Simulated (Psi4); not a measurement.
# C2H6Be (BeMe2) at B1LYP-D4/6-311++G(2d,2p) (density fitting)

Aim: the energy change on altering one bond length of C2H6Be (BeMe2) at B1LYP-D4/6-311++G(2d,2p) (density fitting), from 2 runs. 

The results are computed with Psi4 1.11.

2 further runs of the same task are left out: 2 set aside as unsound or not needed.

### 1 The system as given

C2H6Be: 9 atoms, total charge 0, spin state singlet. SMILES: `[CH3][Be][CH3]`. The shape comes from GFN2-xTB, which is rough for such elements, and wasn't checked as a minimum.

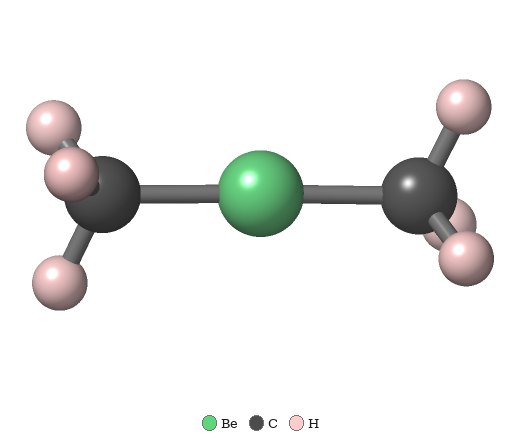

Viewed from a chosen angle; beryllium green, carbon dark grey, hydrogen pink.

### 2 Energy and forces at B1LYP-D4/6-311++G(2d,2p) (density fitting)

Contents of input.json:

```json
{
  "schema_name": "qcschema_input",
  "schema_version": 1,
  "molecule": {
    "schema_name": "qcschema_molecule",
    "schema_version": 2,
    "symbols": ["Be", "C", "H", "H", "H", "C", "H", "H", "H"],
    "geometry": [0.01608157, 0.03541347, 0.00122832, -0.00502667, -0.02135391, 3.26017441, -0.81433968, 1.65912285, 4.13405936, 1.86217392, -0.19819448, 4.1144062, -1.08443823, -1.58755892, 4.05319798, 0.00918407, 0.03252219, -3.26049566, -1.87632797, 0.02832699, -4.092372, 0.94501424, -1.60369718, -4.09388378, 0.94767875, 1.65540009, -4.11629593],
    "molecular_charge": 0,
    "molecular_multiplicity": 1,
    "fix_symmetry": "c1"
  },
  "driver": "gradient",
  "model": {
    "method": "b1lyp-d4",
    "basis": "6-311++G(2d,2p)"
  },
  "keywords": {
    "scf_type": "df"
  }
}
```

Launch:

```bash
$ psi4 --qcschema input.json -n 1 --memory 1600MB
```

stdout:

```text
[...]
  Running in c1 symmetry.
[...]
  Nuclear repulsion =   50.655536165418532
[...]
  Multiplicity = 1
[...]
  Nalpha       = 11
  Nbeta        = 11
[...]
    Number of basis functions: 141
[...]
   @DF-RKS iter   1:   -93.85112995563007   -3.52494e-01   8.48287e-03 DIIS/ADIIS
[...]
   @DF-RKS iter  10:   -94.54901824952050   -2.06057e-12   2.92108e-09 DIIS
[...]
    Orbital Energies [Eh]
    ---------------------
    Doubly Occupied:
       1A    -10.196143     2A    -10.196061     3A     -4.043540
       4A     -0.681429     5A     -0.679860     6A     -0.388605
       7A     -0.388523     8A     -0.381858     9A     -0.381770
      10A     -0.325808    11A     -0.295561
[...]
  @DF-RKS Final Energy:   -94.54901824952050
   => Energetics <=
    Nuclear Repulsion Energy =             50.6555361654185319
    One-Electron Energy =                -225.7612827717716755
    Two-Electron Energy =                  92.6731114562808500
    DFT Exchange-Correlation Energy =     -12.1108592954622800
    Empirical Dispersion Energy =          -0.0055238039859434
    VV10 Nonlocal Energy =                  0.0000000000000000
    Total Energy =                        -94.5490182495205005
[...]
 Multipole Moments:
 ------------------------------------------------------------------------------------
     Multipole            Electronic (a.u.)      Nuclear  (a.u.)        Total (a.u.)
 ------------------------------------------------------------------------------------
 L = 1.  Multiply by 2.5417464519 to convert [e a0] to [Debye]
 Dipole X            :          0.0336832           -0.0292110            0.0044723
 Dipole Y            :          0.0757195           -0.0667324            0.0089870
 Dipole Z            :          0.0028186           -0.0014620            0.0013566
 Magnitude           :                                                    0.0101296
[...]
  -Total Gradient:
     Atom            X                  Y                   Z
    ------   -----------------  -----------------  -----------------
       1        0.000320792193     0.000636442544     0.000304523287
       2       -0.000372037099    -0.000043724529     0.007636607761
       3        0.001941213776    -0.004097730646     0.002719659236
       4       -0.004207399963     0.000285942081     0.002898480945
       5        0.002450490472     0.003415505419     0.002832531934
       6       -0.000142819657    -0.000190274517    -0.007818318760
       7        0.004190441148    -0.000009601857    -0.002843937121
       8       -0.002091953991     0.003623843004    -0.002815165185
       9       -0.002089329813    -0.003615374353    -0.002916630996
[...]
```

Wall time 10 s (1 thread of Intel Xeon 6975P-C (Granite Rapids), shared host); peak memory 0.96 GiB.

### 3 The distorted shape at the same level

Contents of job.dat:

```
memory 1600 MB

molecule geom {
  0 1
  Be    -0.683134     0.084245    -0.315773
  C     -0.694304     0.054205     1.408787
  H     -1.122574     0.943475     1.871227
  H      0.985420    -0.104880     2.177250
  H     -1.265504    -0.774595     1.828437
  C     -0.686784     0.082715    -2.041803
  H     -1.684554     0.080495    -2.482013
  H     -0.191564    -0.783135    -2.482813
  H     -0.190154     0.941505    -2.494673
  units angstrom
  symmetry c1
}

set {
  basis 6-311++G(2d,2p)
  scf_type df
}

result, w = gradient("b1lyp-d4", return_wfn=True)
print_variables()
```

Launch:

```bash
$ psi4 job.dat job.out -n 1
```

job.out:

```text
[...]
  Running in c1 symmetry.
[...]
  Nuclear repulsion =   48.983992019195533
[...]
  Multiplicity = 1
[...]
  Nalpha       = 11
  Nbeta        = 11
[...]
    Number of basis functions: 141
[...]
   @DF-RKS iter   1:   -93.59260466958685   -2.57071e-01   8.85646e-03 ADIIS/DIIS
[...]
   @DF-RKS iter  11:   -94.44532355131000   -1.10461e-10   8.46882e-09 DIIS
[...]
    Orbital Energies [Eh]
    ---------------------
    Doubly Occupied:
       1A    -10.255896     2A    -10.200795     3A     -4.054634
       4A     -0.684627     5A     -0.667765     6A     -0.404118
       7A     -0.389220     8A     -0.388227     9A     -0.344161
      10A     -0.312412    11A     -0.289046
[...]
  @DF-RKS Final Energy:   -94.44532355131000
   => Energetics <=
    Nuclear Repulsion Energy =             48.9839920191955329
    One-Electron Energy =                -222.2287053182750753
    Two-Electron Energy =                  90.7957336381864337
    DFT Exchange-Correlation Energy =     -11.9901489160109644
    Empirical Dispersion Energy =          -0.0061949744059295
    VV10 Nonlocal Energy =                  0.0000000000000000
    Total Energy =                        -94.4453235513099969
[...]
 Multipole Moments:
 ------------------------------------------------------------------------------------
     Multipole            Electronic (a.u.)      Nuclear  (a.u.)        Total (a.u.)
 ------------------------------------------------------------------------------------
 L = 1.  Multiply by 2.5417464519 to convert [e a0] to [Debye]
 Dipole X            :         -0.8819778            0.5358703           -0.3461075
 Dipole Y            :          0.1622561           -0.1202508            0.0420053
 Dipole Z            :         -0.4259968            0.2570594           -0.1689375
 Magnitude           :                                                    0.3874206
[...]
  -Total Gradient:
     Atom            X                  Y                   Z
    ------   -----------------  -----------------  -----------------
       1       -0.010237493551     0.001521842139    -0.000279657804
       2       -0.039908227102     0.003652623946    -0.007860182242
       3       -0.010410730965    -0.002999057919    -0.003717174983
       4        0.069129441257    -0.006550723651     0.032615305952
       5       -0.009836160699     0.004672629708    -0.003599784774
       6        0.001403571711    -0.000272835271    -0.007971567233
       7        0.003999100323    -0.000026186543    -0.002547486112
       8       -0.002079668860     0.003632589137    -0.003301753799
       9       -0.002057322873    -0.003627944376    -0.003338152387
[...]
```

It took 11 s on 1 thread of Intel Xeon 6975P-C (Granite Rapids), shared host; peak memory 0.96 GiB.

### 4 Outcome

Level: B1LYP-D4/6-311++G(2d,2p) (density fitting).

```
                                                         quantity          value
                                        first shape: total energy   -94.54902 Eh
                                       first shape: dipole moment         0.03 D
                                         first shape: HOMO energy       -8.04 eV
                                         first shape: LUMO energy       -0.30 eV
                                       first shape: HOMO–LUMO gap        7.74 eV
                                   first shape: dispersion energy  -14.50 kJ/mol
                            first shape: largest force on an atom     0.402 eV/Å
                                    distorted shape: total energy   -94.44532 Eh
                                   distorted shape: dipole moment         0.98 D
                                     distorted shape: HOMO energy       -7.87 eV
                                     distorted shape: LUMO energy       -1.62 eV
                                   distorted shape: HOMO–LUMO gap        6.24 eV
                               distorted shape: dispersion energy  -16.26 kJ/mol
                        distorted shape: largest force on an atom     3.945 eV/Å
energy change with the C2–H4 bond stretched from 1.091 to 1.854 Å       2.822 eV
```

In words: With the C2–H4 bond stretched from 1.091 to 1.854 Å the energy rises by 2.82 eV (272 kJ/mol). The first shape isn't relaxed at this level, so the change isn't measured from a minimum. The largest force (first shape) is 0.40 eV/Å: the shape isn't a stationary point for this species at this level.
